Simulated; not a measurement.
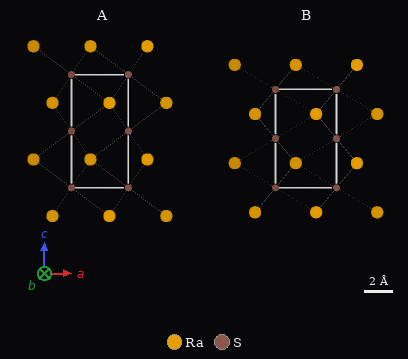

Two geometries of crystalline RaS (built on the antiNiAs type) (coarse preliminary run), drawn at one scale. One is the start of a relaxation, the other its converged end. The picture is a ball-and-stick view of the cell of the calculation, seen along the b axis.

Method: DFT PBEsol, scalar-relativistic, plane waves, PAW. Set-up: plane-wave cutoff 600 eV; k-point mesh 4 × 4 × 4; occupations gaussian; smearing width 0.05 eV; no spin polarisation; cell relaxed at fixed volume; force threshold 0.04 eV/Å; at most 40 steps.

> Which one is relaxed?

Structure A is the relaxed one. Over 3 accepted moves (4 points after the start) the energy falls by 201 meV per atom. All forces vanish by symmetry, so only the cell relaxes. Pressure: −4.32 GPa at the start and −4.65 GPa at the end. The SCF was repeated once at an unchanged geometry on a basis and grid sized afresh for the cell, which shifted the energy by less than 0.05 meV per atom at most. The atoms keep their places relative to the cell (all moves are under 0.005 Å). The drawn cell changes at constant volume: a = b 5.096 → 4.749 Å (−6.8 %), c 7.102 → 8.177 Å (+15.1 %). Near-neighbour distances that change, for instance: Ra–S 3.436 → 3.420 Å. Bond angles that change, for instance: S–Ra–S 62.2° → 73.4°, Ra–S–Ra 95.7° → 87.9°, Ra–S–Ra 84.3° → 92.1°. The space group stays P6_3/mmc (No. 194). The run took roughly 90 core-seconds on a shared host.
